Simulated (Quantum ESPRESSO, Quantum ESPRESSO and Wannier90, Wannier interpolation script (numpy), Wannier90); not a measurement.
**Hall response of films of growing thickness, starting from Au**

Aim: see how the sheet conductances change as layers are added, starting from Au.

Main program and level: Quantum ESPRESSO and Wannier90; PBE, plane waves, spinors with spin–orbit coupling; Wannier interpolation.

## 1. The starting structure

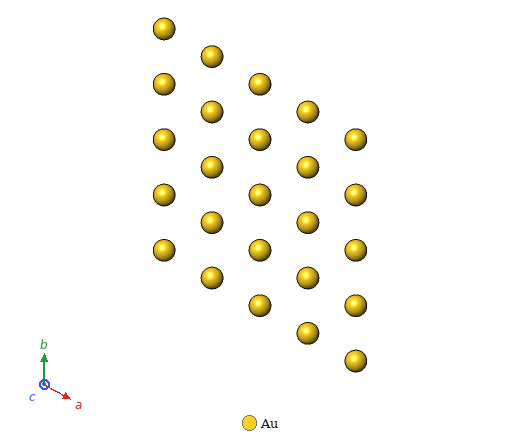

The cell as given, from above (gold yellow). 4×4×1 cells are drawn. Some periodic images of atoms are drawn too.

The cell holds 1 atom: 1 Au. Cell: a = 2.884 Å, b = 2.884 Å, c = 12.000 Å, α = 90.0°, β = 90.0°, γ = 120.0°. free film on the lattice of the heavy metal, layer spacings from the volumes of the elements, unrelaxed, 12 A of vacuum. Vacuum lies along c.

Coordinates:

```cif
data_structure
_symmetry_space_group_name_H-M 'P 1'
_symmetry_Int_Tables_number 1
_cell_length_a 2.8839
_cell_length_b 2.8839
_cell_length_c 12.0000
_cell_angle_alpha 90.000
_cell_angle_beta 90.000
_cell_angle_gamma 120.000
_cell_volume 86.43
loop_
_atom_site_label
_atom_site_type_symbol
_atom_site_fract_x
_atom_site_fract_y
_atom_site_fract_z
_atom_site_occupancy
Au1 Au 0.00000 0.00000 0.50000 1
```

 

## 2. The state with spin–orbit coupling, Quantum ESPRESSO

A spin Hall current needs spin–orbit coupling here, so the states are spinors from the start. The run fixes the density and the energy scale for the windows of the Wannier step.

The input, scf.in:

```
&control
  calculation = 'scf', prefix = 'w', outdir = './tmp', pseudo_dir = './pseudo'
/
&system
  ibrav = 0, nat = 1, ntyp = 1
  ecutwfc = 57
  occupations = 'smearing', smearing = 'fd', degauss = 0.003675
  nbnd = 29
  noncolin = .true., lspinorb = .true.
/
&electrons
  conv_thr = 1e-09, mixing_beta = 0.4, mixing_mode = 'plain', electron_maxstep = 100
/
CELL_PARAMETERS angstrom
 2.88390056 0.00000000 0.00000000
 -1.44195028 2.49753115 0.00000000
 0.00000000 0.00000000 12.00000000
ATOMIC_SPECIES
 Au 1.0 Au.upf
ATOMIC_POSITIONS crystal
 Au 0.00000000 0.00000000 0.50000000
K_POINTS automatic
 7 7 1 0 0 0
```

On the command line:

```sh
$ OMP_NUM_THREADS=1 mpirun -n 8 pw.x -nk 8 -in scf.in > scf.out
```

What it wrote:

```text
[excerpt: banner, timings and solver notes left out]
Program PWSCF v.7.5 starts
     bravais-lattice index     =            0
     lattice parameter (alat)  =       5.4498  a.u.
     unit-cell volume          =     583.2692 (a.u.)^3
     number of atoms/cell      =            1
     number of atomic types    =            1
     number of electrons       =        19.00
     number of Kohn-Sham states=           29
[...]
Called by electrons:
     Called by c_bands:
     Called by *egterg:
     Called by h_psi:
                                        0.00s GPU  (      40 calls)
     General routines
     Parallel routines
=------------------------------------------------------------------------------=
   JOB DONE.
=------------------------------------------------------------------------------=
=------------------------------------------------------------------------------=
   JOB DONE.
=------------------------------------------------------------------------------=
[key lines of the parts left out:]
!    total energy              =    -295.36331474 Ry
the Fermi energy is    -0.2378 ev
convergence has been achieved in  10 iterations
```

Elapsed: 6.7 s, on 8 MPI ranks of Arm Neoverse V1, shared host.

This step gave:

| Quantity | Value |
| --- | --- |
| Fermi energy | -0.2378 eV |

The run, held to time reversal, converged; its Fermi energy lies at -0.24 eV on this program's zero.

## 3. Non-self-consistent run

This interface needs every point of a uniform mesh, without symmetry, and many empty states for the outer window.

The input, nscf.in:

```
&control
  calculation = 'nscf', prefix = 'w', outdir = './tmp', pseudo_dir = './pseudo', verbosity = 'low'
/
&system
  ibrav = 0, nat = 1, ntyp = 1
  ecutwfc = 57
  occupations = 'smearing', smearing = 'fd', degauss = 0.003675
  nbnd = 89
  noncolin = .true., lspinorb = .true.
  nosym = .true., noinv = .true.
/
&electrons
  conv_thr = 1e-09, mixing_beta = 0.4, mixing_mode = 'plain', electron_maxstep = 100, diago_full_acc = .true.
/
CELL_PARAMETERS angstrom
 2.88390056 0.00000000 0.00000000
 -1.44195028 2.49753115 0.00000000
 0.00000000 0.00000000 12.00000000
ATOMIC_SPECIES
 Au 1.0 Au.upf
ATOMIC_POSITIONS crystal
 Au 0.00000000 0.00000000 0.50000000
K_POINTS crystal
25
 0.0000000000 0.0000000000 0.0000000000 0.04000000
 0.0000000000 0.2000000000 0.0000000000 0.04000000
 0.0000000000 0.4000000000 0.0000000000 0.04000000
 ... (the rest of the uniform mesh)
```

On the command line:

```sh
$ OMP_NUM_THREADS=1 mpirun -n 8 pw.x -nk 8 -in nscf.in > nscf.out
```

What it wrote:

```text
[excerpt: banner, timings and solver notes left out]
[banner, memory and clock lines left out]
     bravais-lattice index     =            0
     lattice parameter (alat)  =       5.4498  a.u.
     unit-cell volume          =     583.2692 (a.u.)^3
     number of atoms/cell      =            1
     number of atomic types    =            1
     number of electrons       =        19.00
     number of Kohn-Sham states=           89
     kinetic-energy cutoff     =      57.0000  Ry
     charge density cutoff     =     228.0000  Ry
[...]
23.1872  23.1872  23.4156  23.4156  24.0784  24.0784  24.2243  24.2243
    24.6455  24.6455  26.5148  26.5148  26.8439  26.8439  28.6653  28.6653
    29.2517  29.2517  30.1613  30.1613  30.5436  30.5436  30.8649  30.8649
    31.1796  31.1796  31.2896  31.2896  31.9364  31.9364  32.4511  32.4511
    32.5356
     the Fermi energy is    -0.6535 ev
     (compare with:    -0.2378 eV, computed in scf)
     XML data file, pseudopotentials, collected wavefunctions
                                        0.00s GPU  (     208 calls)
                                        0.00s GPU  (     208 calls)
```

The job ended after 71 s (8 MPI ranks).

## 4. The interface to Wannier90

Overlaps between neighbouring points give spreads and the position operator; the spin matrices serve the spin current.

The input, pw2wan.in:

```
&inputpp
  outdir = './tmp', prefix = 'w', seedname = 'w'
  write_mmn = .true., write_amn = .true., write_spn = .true., spn_formatted = .true.
/
```

On the command line:

```sh
$ OMP_NUM_THREADS=1 mpirun -n 8 pw2wannier90.x -in pw2wan.in > pw2wannier90.out
```

What it wrote:

```text
[excerpt: banner, timings and solver notes left out]
[banner, memory and clock lines left out]
     Reading nscf_save data
     ./tmp/w.save/
     IMPORTANT: XC functional enforced from input :
     Exchange-correlation= PBE
                           (   1   4   3   4   0   0   0)
     Any further DFT definition will be discarded
     Please, verify this is what you really want
     Reading collected, re-writing distributed wavefunctions
      Spin CASE ( non-collinear )
  Wannier mode is: standalone
  -----------------
  *** Reading nnkp
  -----------------
[...]
0.000000    0.000000    2.080516  1  1  1    1.000000
[... cut ...]
  *** Compute  A projections
  Number of local k points =       25
  AMN calculated
  ---------------
  *** Compute  M
  ---------------
  Number of local k points =       25
  MMN calculated
  ------------------
  *** Compute  Spin
  ------------------
  Number of local k points =       25
  SPIN calculated
  *** Orbital terms are not computed
  *** SHC terms are not computed
  ----------------
  *** Write bands
  ----------------
  *** Plot info is not printed
  *** Parity info is not printed
  ------------
  *** Stop pp
  ------------
     Internal routines:
     Internal routines:
```

The job ended after 11 s (8 MPI ranks).

## 5. Wannier90

The subspace is chosen for smoothness across the zone with the frozen states kept; with no localisation steps the functions are the projections of the trial orbitals on that subspace.

The input, w.win:

```
num_wann = 18
num_bands = 81
exclude_bands = 1-8
dis_win_max = 31.2
dis_froz_max = 1.76
dis_num_iter = 100
dis_conv_tol = 1e-7
dis_mix_ratio = 0.8
num_iter = 0
conv_tol = 1e-6
conv_window = 4
num_print_cycles = 50
guiding_centres = true
spinors = true
spn_formatted = true
write_u_matrices = true
begin projections
f=0.000000,0.000000,0.500000:s;p;d
end projections
begin unit_cell_cart
ang
 2.88390056 0.00000000 0.00000000
 -1.44195028 2.49753115 0.00000000
 0.00000000 0.00000000 12.00000000
end unit_cell_cart
begin atoms_frac
Au 0.00000000 0.00000000 0.50000000
end atoms_frac
mp_grid = 5 5 1
begin kpoints
 0.0000000000 0.0000000000 0.0000000000
 0.0000000000 0.2000000000 0.0000000000
 0.0000000000 0.4000000000 0.0000000000
 ... (the rest of the uniform mesh)
end kpoints
```

On the command line:

```sh
$ OMP_NUM_THREADS=1 mpirun -n 8 wannier90.x w > wannier90.out
```

What it wrote:

```text
[excerpt: banners, tables of k-points and intermediate centres left out]
                                    SYSTEM
                                    ------
                              Lattice Vectors (Ang)
                    a_1     2.883901   0.000000   0.000000
                    a_2    -1.441950   2.497531   0.000000
                    a_3     0.000000   0.000000  12.000000
                   Unit Cell Volume:      86.43158  (Ang^3)
                        Reciprocal-Space Vectors (Ang^-1)
                    b_1     2.178711   1.257879  -0.000000
[...]
 All done: wannier90 exiting
```

Read from the output:

- gauge-invariant spread: 15.17 Å²
- diagonal spread: 8.99e-4 Å²
- off-diagonal spread: 10.16 Å²
- total spread: 25.33 Å²

Interpolated by postw90 (geninterp) along a path through the zone, the model misses the run's bands near the Fermi energy by 47 meV r.m.s. (267 meV at most).

## 6. Interpolation on dense meshes

Now the model is summed over the zone. Several meshes show the convergence; the finer ones use the symmetry of the state to skip equivalent points.

A script takes Wannier90's subspace and gauge as they are, with no iterations of its own, and reads the exact spin matrices. Pairs of states closer than 0.02 eV are damped in the spin and orbital sums (the key broadening serves the optics alone). Meshes are rounded to multiples of the Wannier mesh, and the results are averaged over the point group, which imposes its zeros and equalities. The cell holds 12.0 Å along the normal, vacuum included. Logs give S/cm of that cell; tables and results give the sheet's conductance, and components with a current or field along the normal have no meaning.

The input, berry.in:

```
seed = w
model = wannier90
reduce_mesh = true
fermi_energy = -0.23781
temperature = 300
threads = 8
electrons = 11
meshes = 65 65 1  140 140 1  210 210 1
outer_window = -7.22 31.2
frozen_window = -7.22 1.76
broadening = 0.05
```

On the command line:

```sh
$ python berry.py berry.in
```

What it wrote:

```text
Wannier interpolation of Berry-phase quantities

 bands 81, functions 18, k-points 25 (5 5 1), neighbours 8
 states in the outer window: 70 to 80; frozen: 10 to 14
 subspace: Omega_I = 15.1731 A^2 [...]; least singular value of the projections 1.67e-01; [...]; share on the trial orbitals 0.9937
 total spread 25.3298 A^2
   n      centre (A)                     spread (A^2)
   1    0.0000    0.0000    6.0000     1.9043
   2    0.0000    0.0000    6.0000     1.9043
   3    0.0000    0.0000    6.0000     2.1584
   4    0.0000    0.0000    6.0000     2.1584
   5    0.0000    0.0000    6.0000     2.2836
   6    0.0000    0.0000    6.0000     2.2836
[...]
sums are averaged over 48 operations of the point group (24 with time reversal)
 Fermi level of the model for 11 electrons at 300 K: -0.6029 eV (-365 meV from the typed one)
 model ready after 1 s

 anomalous Hall conductivity at the Fermi level (S/cm)
   mesh            T = 0: yz          zx          xy    |  T: yz          zx          xy       seconds   points summed
   65   65    1          0.0         0.0         0.0  |         0.0         0.0         0.0       0.5      4225
  140  140    1          0.0         0.0         0.0  |         0.0         0.0         0.0       0.3      2000
  210  210    1          0.0         0.0         0.0  |         0.0         0.0         0.0       0.5      4225
 mesh 65 65 1: spin Hall z:xy x:yz y:zx     181.9      -0.1       5.3; orbital    -273.6    -208.2    -329.8; Nernst   0.000   0.000   0.000
 mesh 140 140 1: spin Hall z:xy x:yz y:zx     183.1      -0.1       5.3; orbital    -274.4    -208.4    -330.0; Nernst   0.000   0.000   0.000
 mesh 210 210 1: spin Hall z:xy x:yz y:zx     183.1      -0.1       5.3; orbital    -274.4    -208.4    -330.0; Nernst   0.000   0.000   0.000
 largest part removed by the averaging on the shifted mesh 65 65 1 (noise of model and mesh): ahc 0, shc 0, ohc 4

 at the Fermi level, T = 300 K: states below 11.000, density of states 0.253 /eV a cell
[...]
plasma energies xx yy zz (eV):    4.458    4.458    0.000
[...]
spin Hall conductivity ((hbar/e) S/cm); rows current, columns field
   x         0.0        0.0        0.0
             0.0        0.0       -0.1
             0.0       -5.3        0.0
   y         0.0        0.0        0.1
             0.0        0.0        0.0
             5.3        0.0        0.0
   z         0.0      183.1        0.0
          -183.1        0.0        0.0
             0.0        0.0        0.0
 orbital (atom-centred) Hall conductivity ((hbar/e) S/cm); rows current, columns field
   x         0.0        0.0        0.0
             0.0        0.0     -208.4
             0.0      330.0        0.0
   y         0.0        0.0      208.4
             0.0        0.0        0.0
          -330.0        0.0        0.0
   z         0.0     -274.4        0.0
           274.4        0.0        0.0
             0.0        0.0        0.0
[...]
done after 2 s
```

The job ended after 2.5 s (8 threads; peak memory 0.16 GiB).

The model's Fermi energy had to move by over 0.25 eV to hold the electrons, so its sums are not taken as properties.

Read from the output:

* least singular value of the projections: 0.1673
* miss along the path near the Fermi energy, r.m.s.: 0.0468 eV
* miss along the path near the Fermi energy, largest: 0.2668 eV

## 7. SCF on spinors, Quantum ESPRESSO

The next member (2 layers of Au) is run with the same steps, on meshes that follow the cell.

The input, scf.in:

```
&control
  calculation = 'scf', prefix = 'w', outdir = './tmp', pseudo_dir = './pseudo'
/
&system
  ibrav = 0, nat = 2, ntyp = 1
  ecutwfc = 57
  occupations = 'smearing', smearing = 'fd', degauss = 0.003675
  nbnd = 55
  noncolin = .true., lspinorb = .true.
/
&electrons
  conv_thr = 1e-09, mixing_beta = 0.4, mixing_mode = 'plain', electron_maxstep = 100
/
CELL_PARAMETERS angstrom
 2.88390056 0.00000000 0.00000000
 -1.44195028 2.49753115 0.00000000
 0.00000000 0.00000000 14.35500000
ATOMIC_SPECIES
 Au 1.0 Au.upf
ATOMIC_POSITIONS crystal
 Au 0.00000000 0.00000000 0.41798346
 Au 0.33333333 0.66666667 0.58201654
K_POINTS automatic
 7 7 1 0 0 0
```

On the command line:

```sh
$ OMP_NUM_THREADS=1 mpirun -n 8 pw.x -nk 8 -in scf.in > scf.out
```

What it wrote:

```text
[excerpt: banner, timings and solver notes left out]
[banner, memory and clock lines left out]
     bravais-lattice index     =            0
     lattice parameter (alat)  =       5.4498  a.u.
     unit-cell volume          =     697.7358 (a.u.)^3
     number of atoms/cell      =            2
     number of atomic types    =            1
     number of electrons       =        38.00
     number of Kohn-Sham states=           55
[...]
The total energy is F=E-TS. E is the sum of the following terms:
     one-electron contribution =   -1734.17230338 Ry
     hartree contribution      =     865.20045539 Ry
     xc contribution           =    -101.26779621 Ry
     ewald contribution        =     379.48644788 Ry
     convergence has been achieved in  11 iterations
     XML data file, charge density, pseudopotentials, collected wavefunctions
                                        0.00s GPU  (      50 calls)
                                        0.00s GPU  (      50 calls)
[key lines of the parts left out:]
!    total energy              =    -590.75473740 Ry
the Fermi energy is     2.8378 ev
```

Wall time 17 s (8 MPI ranks).

Read from the output:

* Fermi energy: 2.838 eV

The run, held to time reversal, converged; its Fermi energy lies at 2.84 eV on this program's zero.

(Part 1 of 2 ends here.)

[Logs and program files are shortened in this print: banners, set-up blocks, solver, clock and traceback lines can be left out without a mark of their own.]

[Logs are printed without paths, hosts, clocks, repeated set-up lines and the standing remarks that a program may print on its own settings, such as how far it seeks lower states.]

[Hosts, paths, dates, database ids (printed as entryN), source tags and the programs' standing remarks are cut or masked in the printed files.]

[Where a cell is said to come from a database of computed structures, the database is the Materials Project.]

[Lattice constants of own cells that a recipe calls measured were typed without a cited source.]
